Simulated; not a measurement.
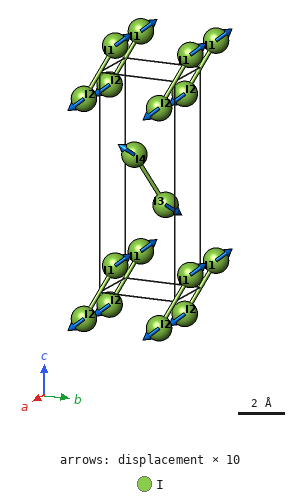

This is a relaxation of a crystal of I (built on the solid type). The starting structure is drawn; blue arrows show the displacements (the part carried along by the change of the cell is left out), magnified 10 times.

The picture is a ball-and-stick view of the cell of the calculation, seen slightly off an axis.

Computed with an electronic-structure code, DFT PBEsol, scalar-relativistic, plane waves, PAW.

Input file:
```yaml
crystal:
  lattice:
    - [3.55953, -2.32998, 0.0]
    - [3.55953, 2.32998, 0.0]
    - [0.0, 0.0, 9.7956]
  atoms:
    - { symbol: I, position: [0.84515, 0.15485, 0.1175] }
    - { symbol: I, position: [0.15485, 0.84515, 0.8825] }
    - { symbol: I, position: [0.34515, 0.65485, 0.3825] }
    - { symbol: I, position: [0.65485, 0.34515, 0.6175] }
basis:
  ecutwfc: 600
  ecutrho_ratio: 5
kpoints:
  mp_grid: { grid: [12, 12, 6] }
hamiltonian:
  xc: pbesol
scf:
  occupations: { method: gaussian, width: 0.05 }
output:
  forces: true
  stress: true
  eigenvalues: true
relax:
  f_tol: 0.01
  max_steps: 60
  cell: { stress_tol: 0.15 }
```

### Describe the change and its energy.

Over 6 accepted moves (7 points after the start) the energy falls by 0.116 eV per cell of the calculation. Largest force component: 0.46 eV/Å at the start, 0.0044 eV/Å at the end. Pressure: −0.12 GPa at the start and 0.04 GPa at the end. The SCF was repeated once at an unchanged geometry on a basis and grid sized afresh for the cell, which shifted the energy by less than 0.05 meV per cell of the calculation at most. The largest moves relative to the cell, 0.093 Å, are those of I1, I2, I3 and I4. I1 goes along [−3 3 1]. The drawn cell changes as follows: a = b 4.254 → 4.338 Å (+2.0 %), c 9.796 → 9.648 Å (−1.5 %), γ 66.4° → 60.6°; the volume changes by −2.7 %. Among the contacts that change: I1–I2 2.717 → 2.811 Å. The space group stays Cmce (No. 64). The run took of the order of 28 core-minutes on a shared host.
